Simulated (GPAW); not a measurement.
# Work function of Y2CS2 MXene monolayer at several levels

Aim: the work function of both faces of Y2CS2 MXene monolayer, and its spread over functionals and bases.

Program: GPAW 26.7.0. Level of theory: GPAW, PAW setups; layer in a repeated cell with vacuum, relaxation of atoms and in-plane cell, in the first sound run; inputs show where later runs differ. Results are calculated unless marked as measured.

### Step 1. Starting point

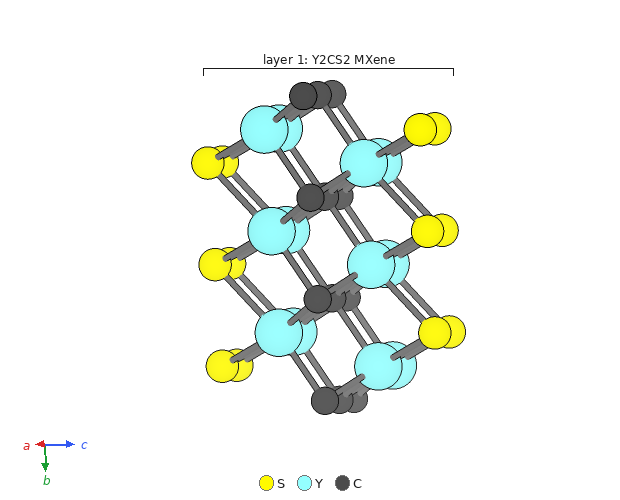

The cell as given, from the side, with the c axis across the page (sulfur yellow, yttrium light teal, carbon dark grey). 2×3×1 cells are drawn. Some periodic images of atoms are drawn too.

The cell holds 5 atoms: 2 S, 2 Y and 1 C. Cell: a = 3.478 Å, b = 3.478 Å, c = 24.532 Å, α = 90.0°, β = 90.0°, γ = 120.0°. Vacuum lies along c.

### Step 2. Relaxation

Forces are removed first; all later runs use this geometry.

run.py reads:

```python
import json
import numpy as np
from ase import Atoms
from ase.filters import FrechetCellFilter
from ase.optimize import BFGS
from gpaw import GPAW, PW

slab = Atoms(
    ['S', 'Y', 'C', 'Y', 'S'],
    positions=[
        [-0.00000, 2.00789, 9.00000],
        [1.73888, 1.00394, 10.89367],
        [0.00000, 0.00000, 12.26590],
        [-0.00000, 2.00789, 13.63814],
        [1.73888, 1.00394, 15.53181]],
    cell=[[3.47776, 0.0, 0.0], [-1.73888, 3.01183, 0.0], [0.0, 0.0, 24.5318]],
    pbc=[True, True, True])

slab.calc = GPAW(mode=PW(600), xc='PBE', kpts={'size': (9, 9, 1), 'gamma': True},
                 occupations={'name': 'fermi-dirac', 'width': 0.05}, nbands='160%',
                 convergence={'density': 1e-05}, maxiter=200,
                 symmetry={'tolerance': 1e-3}, txt='slab.txt')
result = {}
# The in-plane cell is free; stress needs a cell that repeats along all three vectors
path = []
opt = BFGS(FrechetCellFilter(slab, mask=[1, 1, 0, 0, 0, 1]), maxstep=0.2)
opt.attach(lambda: path.append((slab.get_potential_energy(), slab.positions.tolist(), slab.get_forces().tolist())))
result['relaxed'] = bool(opt.run(fmax=0.02, steps=45))
result['path'] = path
result['cell'] = slab.cell.tolist()
print('in-plane lattice', slab.cell.cellpar().round(4)[[0, 1, 5]])
energy = slab.get_potential_energy()
fermi = slab.calc.get_fermi_level()
v = slab.calc.get_electrostatic_potential().mean((0, 1)) - fermi
n = slab.calc.get_pseudo_density().mean((0, 1))
L = slab.cell[2, 2]
z = np.arange(len(v)) * L / len(v)
low, high = slab.positions[:, 2].min(), slab.positions[:, 2].max()
below, above = np.interp([low - 6.8, high + 6.8], z, v)
slopes = [np.interp(x, z, np.gradient(v, z)) for x in (low - 6.8, high + 6.8)]
eps = np.array([[slab.calc.get_eigenvalues(k, s) for k in range(len(slab.calc.get_ibz_k_points()))]
                for s in range(slab.calc.get_number_of_spins())]) - fermi
top, bottom = eps[eps < 0].max(), eps[eps > 0].min()
dipole = slab.get_dipole_moment()[2]
print(f'energy {energy:.4f} eV, Fermi level {fermi:.4f} eV, dipole {dipole:.5f} e A')
print(f'potential 6.8 A off the faces, from the Fermi level: lower {below:.4f} eV, upper {above:.4f} eV')
print(f'slope of the potential there: lower {slopes[0]:.5f}, upper {slopes[1]:.5f} eV/A')
print(f'nearest levels on the mesh: {top:.4f} and {bottom:.4f} eV')
print('magnetic moment', round(slab.get_magnetic_moment(), 3))
result.update(energy=energy, fermi=fermi, dipole=dipole, below=below, above=above, slopes=slopes, edges=[top, bottom],
              z=z.tolist(), v=v.tolist(), n=n.tolist(), positions=slab.positions.tolist(),
              forces=slab.get_forces(apply_constraint=False).tolist(), moments=slab.get_magnetic_moments().tolist())
json.dump(result, open('result.json', 'w'))
```

Started as:

```bash
OMP_NUM_THREADS=1 OPENBLAS_NUM_THREADS=1 python run.py
```

The log of the run:

```text
Step          Energy          fmax
BFGS:    0      -29.697336        1.696446
BFGS:    1      -29.804761        1.392497
BFGS:    2      -30.227987        0.862269
BFGS:    3      -30.338189        0.747609
BFGS:    4      -30.367579        0.651365
BFGS:    5      -30.490177        0.433176
BFGS:    6      -30.519720        0.590764
BFGS:    7      -30.550881        0.713480
BFGS:    8      -30.587004        0.724473
BFGS:    9      -30.639154        0.558755
BFGS:   10      -30.685617        0.249002
BFGS:   11      -30.693358        0.008663
in-plane lattice [  3.8483   3.8483 120.    ]
energy -30.6732 eV, Fermi level -2.7264 eV, dipole 0.00015 e A
potential 6.8 A off the faces, from the Fermi level: lower 6.6972 eV, upper 6.6967 eV
slope of the potential there: lower 0.00009, upper 0.00007 eV/A
nearest levels on the mesh: -0.0312 and 0.0010 eV
magnetic moment 0.0
```

Run time: 7.9 min. Hardware: 1 thread of INTEL XEON PLATINUM 8581C at 2.30GHz (Emerald Rapids), shared host; peak memory 0.53 GiB.

Numbers from this step:

```
dipole along the normal                    : 1.54e-4 e·Å
levels nearest the Fermi level on the mesh : -0.03119, 0.001031 eV from the Fermi level
```

The electrostatic potential energy of an electron (without an applied field's), less the Fermi level, planar mean oscillates, so the rows of the table below give means over windows of 1.75 Å about each position, cut where the curve ends. Its maxima inside the range that stand out by 2 % of the span (Å: eV): 10.0: -4.58, 11.7: -1.72, 12.8: -1.72, 14.5: -4.59. Its minima: 9.4: -11.0, 10.8: -13.7, 12.3: -5.42, 13.8: -13.7, 15.2: -11.0.

Electrostatic potential energy of an electron (without an applied field's), less the Fermi level, planar mean against z; means over each step:

```tsv
z (Å)	electrostatic potential energy of an electron (without an applied field's), less the Fermi level, planar mean (eV)
0.88	6.70
2.62	6.70
4.38	6.70
6.12	6.69
7.88	5.82
9.62	-6.35
11.38	-7.10
13.12	-7.00
14.88	-6.57
16.62	5.73
18.38	6.69
20.12	6.70
21.88	6.70
23.62	6.70
```

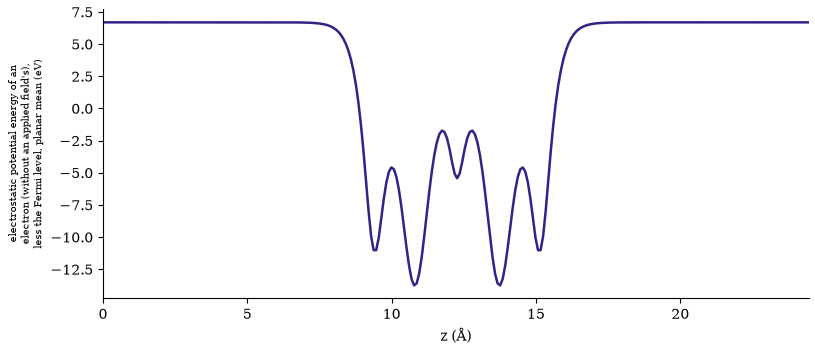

Electrostatic potential energy of an electron (without an applied field's), less the Fermi level, planar mean against z.

The pseudo valence density, planar mean oscillates, so the rows of the table below give means over windows of 1 Å about each position, cut where the curve ends. Its maxima inside the range that stand out by 2 % of the span (Å: e/Å³): 10.9: 0.722, 12.3: 0.330, 13.7: 0.722. Its minima: 11.7: 0.276, 12.8: 0.276.

Table of pseudo valence density, planar mean by z; means over each step:

```tsv
z (Å)	pseudo valence density, planar mean (e/Å³)
6	6.8e-5
7	0.00164
8	0.0381
9	0.249
10	0.402
11	0.559
12	0.306
13	0.357
14	0.569
15	0.330
16	0.140
17	0.00885
18	3.7e-4
19	1.6e-5
```

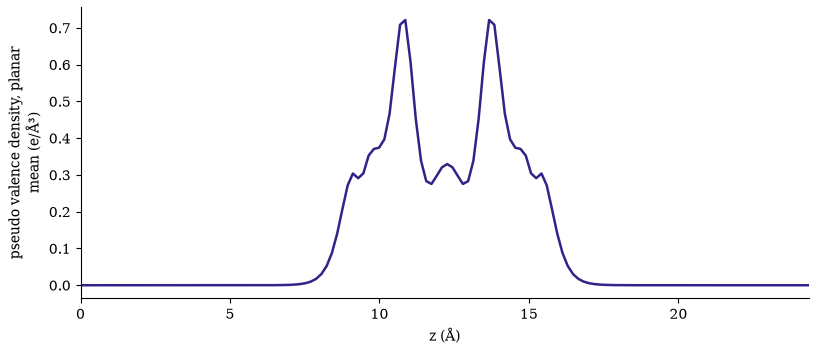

Pseudo valence density, planar mean against z.

The relaxation lowered the energy of the cell by 0.993 eV (energies extrapolated to zero smearing; the optimiser's log prints free energies). The largest force left on a free atom is 0.0087 eV/Å.

### Step 3. Plane waves, PBE

With the geometry fixed, the planar mean of the potential gives the vacuum level on each side.

This step: GPAW, PAW setups; slab in vacuum (GPAW 26.7.0).

The cell differs from the one that the last finished run ended in (c 24.532 → 23.749 Å).

run.py: that of step 2 with these lines changed.

```diff
@@ -3,4 +3,2 @@
 from ase import Atoms
-from ase.filters import FrechetCellFilter
-from ase.optimize import BFGS
 from gpaw import GPAW, PW
@@ -10,23 +8,16 @@
     positions=[
-        [-0.00000, 2.00789, 9.00000],
-        [1.73888, 1.00394, 10.89367],
-        [0.00000, 0.00000, 12.26590],
-        [-0.00000, 2.00789, 13.63814],
-        [1.73888, 1.00394, 15.53181]],
-    cell=[[3.47776, 0.0, 0.0], [-1.73888, 3.01183, 0.0], [0.0, 0.0, 24.5318]],
-    pbc=[True, True, True])
+        [0.00000, 2.22182, 9.00000],
+        [1.92414, 1.11090, 10.41235],
+        [0.00000, -0.00000, 11.87437],
+        [0.00000, 2.22182, 13.33639],
+        [1.92414, 1.11090, 14.74874]],
+    cell=[[3.84829, -0.0, 0.0], [-1.92414, 3.33272, 0.0], [0.0, 0.0, 23.7487]],
+    pbc=[True, True, False])
 
-slab.calc = GPAW(mode=PW(600), xc='PBE', kpts={'size': (9, 9, 1), 'gamma': True},
+slab.calc = GPAW(mode=PW(500), xc='PBE', kpts={'size': (9, 9, 1), 'gamma': True},
                  occupations={'name': 'fermi-dirac', 'width': 0.05}, nbands='160%',
                  convergence={'density': 1e-05}, maxiter=200,
+                 poissonsolver={'dipolelayer': 'xy'},
                  symmetry={'tolerance': 1e-3}, txt='slab.txt')
 result = {}
-# The in-plane cell is free; stress needs a cell that repeats along all three vectors
-path = []
-opt = BFGS(FrechetCellFilter(slab, mask=[1, 1, 0, 0, 0, 1]), maxstep=0.2)
-opt.attach(lambda: path.append((slab.get_potential_energy(), slab.positions.tolist(), slab.get_forces().tolist())))
-result['relaxed'] = bool(opt.run(fmax=0.02, steps=45))
-result['path'] = path
-result['cell'] = slab.cell.tolist()
-print('in-plane lattice', slab.cell.cellpar().round(4)[[0, 1, 5]])
 energy = slab.get_potential_energy()
```

The log of the run:

```text
energy -30.6525 eV, Fermi level -2.5958 eV, dipole 0.00065 e A
potential 6.8 A off the faces, from the Fermi level: lower 6.7020 eV, upper 6.6930 eV
slope of the potential there: lower 0.00002, upper -0.00002 eV/A
nearest levels on the mesh: -0.0312 and 0.0011 eV
magnetic moment 0.0
```

The job ended after 24 s (1 thread; peak memory 0.29 GiB).

Numbers from this step:

* dipole along the normal: 6.52e-4 e·Å
* levels nearest the Fermi level on the mesh: -0.03122, 0.001102 eV from the Fermi level
* upper work function: 6.693 eV
* lower work function: 6.702 eV

The electrostatic potential energy of an electron (without an applied field's), less the Fermi level, planar mean oscillates, so the rows of the table below give means over windows of 1.8 Å about each position, cut where the curve ends. Its maxima inside the range that stand out by 2 % of the span (Å: eV): 9.6: -4.58, 11.4: -1.73, 12.3: -1.73, 14.2: -4.59. Its minima: 9.0: -11.1, 10.4: -13.7, 11.9: -5.42, 13.3: -13.7, 14.7: -11.2.

Electrostatic potential energy of an electron (without an applied field's), less the Fermi level, planar mean against z; means over each step:

```tsv
z (Å)	electrostatic potential energy of an electron (without an applied field's), less the Fermi level, planar mean (eV)
0.90	6.70
2.70	6.70
4.50	6.70
6.30	6.68
8.10	1.81
9.90	-9.16
11.70	-3.51
13.50	-8.40
15.30	-1.28
17.10	6.63
18.90	6.69
20.70	6.69
22.50	6.69
```

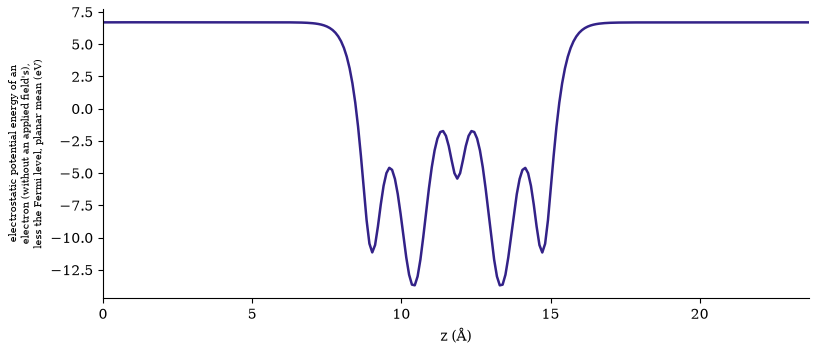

Electrostatic potential energy of an electron (without an applied field's), less the Fermi level, planar mean, plotted against z.

The pseudo valence density, planar mean oscillates, so the rows of the table below give means over windows of 1 Å about each position, cut where the curve ends. Its maxima inside the range that stand out by 2 % of the span (Å: e/Å³): 8.7: 0.304, 10.4: 0.728, 12.0: 0.327, 13.3: 0.728, 15.0: 0.304. Its minima: 8.9: 0.289, 11.2: 0.278, 12.5: 0.278, 14.8: 0.289.

Table of pseudo valence density, planar mean by z; means over each step:

```tsv
z (Å)	pseudo valence density, planar mean (e/Å³)
5	9.8e-6
6	2.4e-4
7	0.00585
8	0.106
9	0.315
10	0.528
11	0.409
12	0.307
13	0.512
14	0.444
15	0.277
16	0.0569
17	0.00258
18	1.1e-4
19	4.6e-6
```

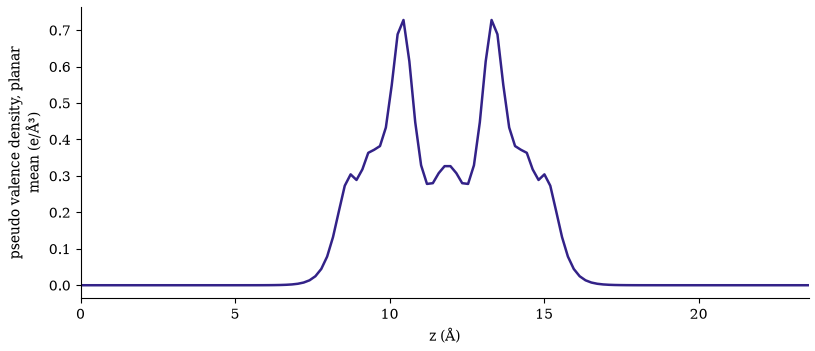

Pseudo valence density, planar mean, plotted against z.

The potential is flat to 1.6e-5 eV/Å where it is read, so the vacuum is wide enough.

### Step 4. Self-consistent run: xc = "vdW-DF2"

The same geometry under vdW-DF2, to see how far the functional moves the levels against the vacuum (the van der Waals functionals take revPBE setups).

run.py: that of step 3 with these lines changed.

```diff
@@ -16,3 +16,3 @@
 
-slab.calc = GPAW(mode=PW(500), xc='PBE', kpts={'size': (9, 9, 1), 'gamma': True},
+slab.calc = GPAW(mode=PW(500), xc='vdW-DF2', kpts={'size': (9, 9, 1), 'gamma': True},
                  occupations={'name': 'fermi-dirac', 'width': 0.05}, nbands='160%',
```

The log of the run:

```text
energy -246.0559 eV, Fermi level -2.8165 eV, dipole 0.00065 e A
potential 6.8 A off the faces, from the Fermi level: lower 7.0564 eV, upper 7.0475 eV
slope of the potential there: lower 0.00002, upper -0.00002 eV/A
nearest levels on the mesh: -0.0041 and 0.0193 eV
magnetic moment 0.0
```

Wall time 42 s (1 thread); peak memory 0.54 GiB.

Numbers from this step:

| Item | Value |
| --- | --- |
| levels nearest the Fermi level on the mesh | -0.004134, 0.01931 eV from the Fermi level |
| upper work function | 7.047 eV |
| lower work function | 7.056 eV |

The electrostatic potential energy of an electron (without an applied field's), less the Fermi level, planar mean oscillates, so the rows of the table below give means over windows of 1.8 Å about each position, cut where the curve ends. Its maxima inside the range that stand out by 2 % of the span (Å: eV): 9.6: -4.64, 11.4: -1.82, 12.3: -1.82, 14.2: -4.64. Its minima: 9.0: -11.1, 10.4: -14.0, 11.9: -5.41, 13.3: -14.0, 14.7: -11.1.

Table of electrostatic potential energy of an electron (without an applied field's), less the Fermi level, planar mean by z; means over each step:

```tsv
z (Å)	electrostatic potential energy of an electron (without an applied field's), less the Fermi level, planar mean (eV)
0.90	7.06
2.70	7.06
4.50	7.06
6.30	7.03
8.10	2.04
9.90	-9.28
11.70	-3.60
13.50	-8.57
15.30	-1.10
17.10	6.97
18.90	7.05
20.70	7.05
22.50	7.05
```

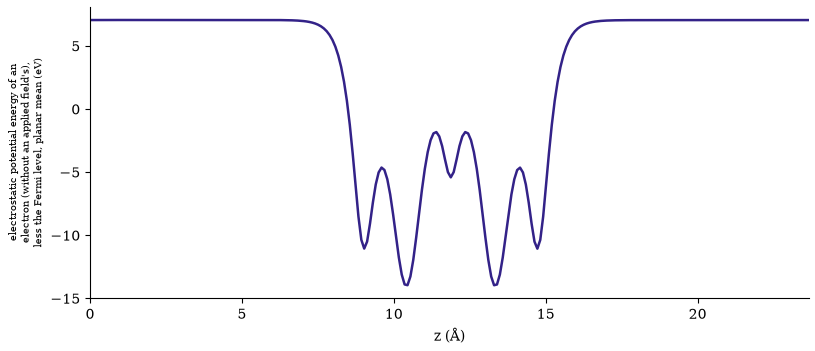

Electrostatic potential energy of an electron (without an applied field's), less the Fermi level, planar mean against z.

The pseudo valence density, planar mean oscillates, so the rows of the table below give means over windows of 2 Å about each position, cut where the curve ends. Its maxima inside the range that stand out by 2 % of the span (Å: e/Å³): 8.7: 0.305, 10.4: 0.725, 12.0: 0.333, 13.3: 0.725, 15.0: 0.305. Its minima: 8.9: 0.290, 11.2: 0.276, 12.5: 0.276, 14.8: 0.290.

The pseudo valence density, planar mean by z; means over each step:

```tsv
z (Å)	pseudo valence density, planar mean (e/Å³)
4	1.5e-6
6	7.0e-4
8	0.128
10	0.479
12	0.321
14	0.462
16	0.0906
18	3.3e-4
20	7.4e-7
```

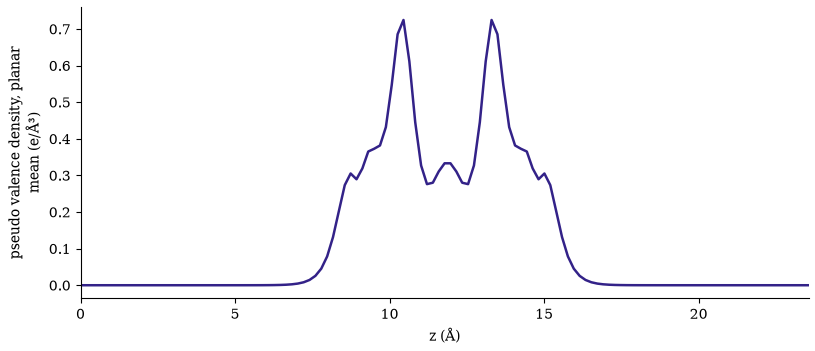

Pseudo valence density, planar mean against z.

Force by atom:

```tsv
atom	x (eV/Å)	y (eV/Å)	z (eV/Å)	size
S1	0.000	0.000	-0.422	0.422
Y2	0.000	0.000	-0.034	0.034
C3	0.000	0.000	0.000	0.000
Y4	0.000	0.000	0.034	0.034
S5	0.000	0.000	0.422	0.422
```

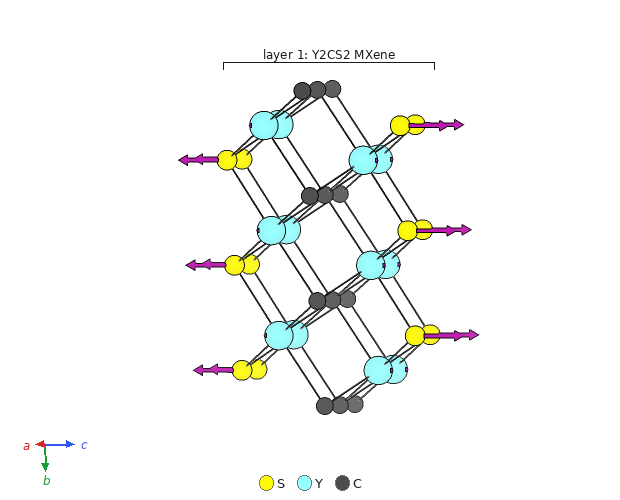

Force as arrows, the longest 0.422 eV/Å. 2×3×1 cells are drawn. Some periodic images of atoms are drawn too.

The upper face's work function is 7.047 eV, against 6.693 eV in the first plane-wave PBE run at this geometry.

### Step 5. Self-consistent run: xc = "RPBE"

The same geometry under RPBE, to see how far the functional moves the levels against the vacuum.

run.py: that of step 4 with these lines changed.

```diff
@@ -16,3 +16,3 @@
 
-slab.calc = GPAW(mode=PW(500), xc='vdW-DF2', kpts={'size': (9, 9, 1), 'gamma': True},
+slab.calc = GPAW(mode=PW(500), xc='RPBE', kpts={'size': (9, 9, 1), 'gamma': True},
                  occupations={'name': 'fermi-dirac', 'width': 0.05}, nbands='160%',
```

The log of the run:

```text
energy -29.0850 eV, Fermi level -2.5122 eV, dipole 0.00065 e A
potential 6.8 A off the faces, from the Fermi level: lower 6.6257 eV, upper 6.6167 eV
slope of the potential there: lower 0.00002, upper -0.00002 eV/A
nearest levels on the mesh: -0.0039 and 0.0058 eV
magnetic moment 0.0
```

Run time: 26 s. Hardware: 1 thread; peak memory 0.29 GiB.

Numbers from this step:

- levels nearest the Fermi level on the mesh: -0.003949, 0.005754 eV from the Fermi level
- upper work function: 6.617 eV
- lower work function: 6.626 eV

The electrostatic potential energy of an electron (without an applied field's), less the Fermi level, planar mean oscillates, so the rows of the table below give means over windows of 1.8 Å about each position, cut where the curve ends. Its maxima inside the range that stand out by 2 % of the span (Å: eV): 9.6: -4.68, 11.4: -1.84, 12.3: -1.85, 14.2: -4.68. Its minima: 9.0: -11.2, 10.4: -13.8, 11.9: -5.53, 13.3: -13.8, 14.7: -11.2.

Table of electrostatic potential energy of an electron (without an applied field's), less the Fermi level, planar mean by z; means over each step:

```tsv
z (Å)	electrostatic potential energy of an electron (without an applied field's), less the Fermi level, planar mean (eV)
0.90	6.63
2.70	6.63
4.50	6.63
6.30	6.60
8.10	1.73
9.90	-9.26
11.70	-3.62
13.50	-8.50
15.30	-1.36
17.10	6.55
18.90	6.62
20.70	6.62
22.50	6.62
```

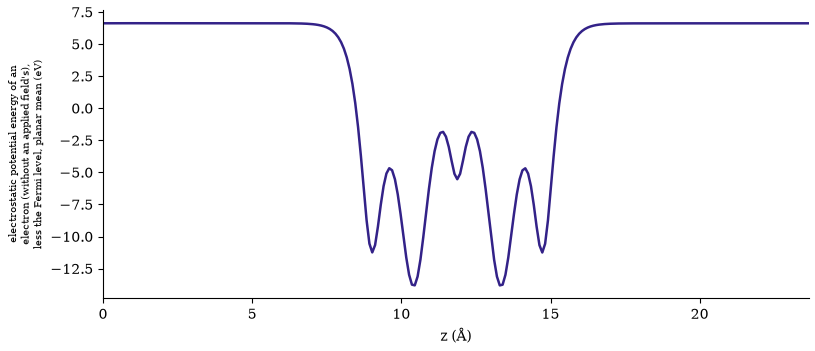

Electrostatic potential energy of an electron (without an applied field's), less the Fermi level, planar mean, plotted against z.

The upper face's work function is 6.617 eV, against 6.693 eV in the first plane-wave PBE run at this geometry.

### Step 6. Self-consistent run: xc = "LDA"

The same geometry under LDA, to see how far the functional moves the levels against the vacuum.

run.py: that of step 5 with these lines changed.

```diff
@@ -16,3 +16,3 @@
 
-slab.calc = GPAW(mode=PW(500), xc='RPBE', kpts={'size': (9, 9, 1), 'gamma': True},
+slab.calc = GPAW(mode=PW(500), xc='LDA', kpts={'size': (9, 9, 1), 'gamma': True},
                  occupations={'name': 'fermi-dirac', 'width': 0.05}, nbands='160%',
```

The log of the run:

```text
energy -33.6035 eV, Fermi level -2.8019 eV, dipole 0.00065 e A
potential 6.8 A off the faces, from the Fermi level: lower 6.8909 eV, upper 6.8819 eV
slope of the potential there: lower 0.00002, upper -0.00002 eV/A
nearest levels on the mesh: -0.0322 and 0.0104 eV
magnetic moment 0.0
```

Run time: 24 s. Hardware: 1 thread; peak memory 0.29 GiB.

This step gave:

| Property | Result |
| --- | --- |
| levels nearest the Fermi level on the mesh | -0.03219, 0.01035 eV from the Fermi level |
| upper work function | 6.882 eV |
| lower work function | 6.891 eV |

The upper face's work function is 6.882 eV, against 6.693 eV in the first plane-wave PBE run at this geometry.

(Continued in part 2 of 2.)

[Logs are printed without paths, hosts, clocks, repeated set-up lines and the standing remarks that a program may print on its own settings, such as how far it seeks lower states.]

[Hosts, paths, dates, database ids (printed as entryN), source tags and the programs' standing remarks are cut or masked in the printed files.]
